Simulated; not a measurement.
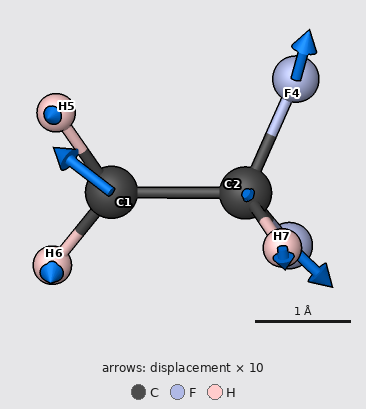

A relaxation of C2H3F2 (multiplicity 2) (coarse preliminary run). The starting structure is drawn; blue arrows show the displacements, magnified 10 times. The two geometries are superimposed by the best rigid fit.

Style: ball-and-stick. Shown at a tilt.

The start comes from a force field.

All numbers below come from an electronic-structure code, UKS PBE-D4/def2-SVP.

The input:
```yaml
crystal:
  periodic: [false, false, false]
  atoms:
    - {symbol: C, position_ang: [-0.400200, 0.714200, -0.020600]}
    - {symbol: C, position_ang: [0.338300, -0.489100, -0.015700]}
    - {symbol: F, position_ang: [0.457400, -0.933100, 1.242400]}
    - {symbol: F, position_ang: [-0.226400, -1.453600, -0.703400]}
    - {symbol: H, position_ang: [-1.073300, 0.976200, -0.901300]}
    - {symbol: H, position_ang: [-0.393200, 1.456300, 0.803100]}
    - {symbol: H, position_ang: [1.358700, -0.338900, -0.450300]}
basis:
  gaussian: {orbitals: def2-SVP}
magnetization: {spin_polarized: true, initial_magnetization: 1}
hamiltonian: {xc: pbe, dispersion: d4}
relax: {f_tol: 0.03, max_steps: 200}
```

**Describe the change and its energy.**

C1 moves most after the best rigid fit: 0.085 Å. By element the largest moves are C 0.085 Å, F 0.066 Å, H 0.034 Å. Some distances before and after: C1–C2 1.412 → 1.484 Å, C2–F4 1.312 → 1.371 Å, C1–H5 1.139 → 1.099 Å, C2–F3 1.339 → 1.374 Å. Among the angles between lasting bonds that change: H5–C1–H6 115.1° → 120.0°, C2–C1–H6 124.4° → 119.4°, C1–C2–F4 113.5° → 110.8°. Over 3 geometry steps the energy falls by 6.41 kcal/mol. The largest force component goes from 3.2 to 0.029 eV/Å. The run took about 9 core-seconds on a shared host.

Hardware used: 2 threads of AMD EPYC 7R13. The machine was shared, and the program was a development build.
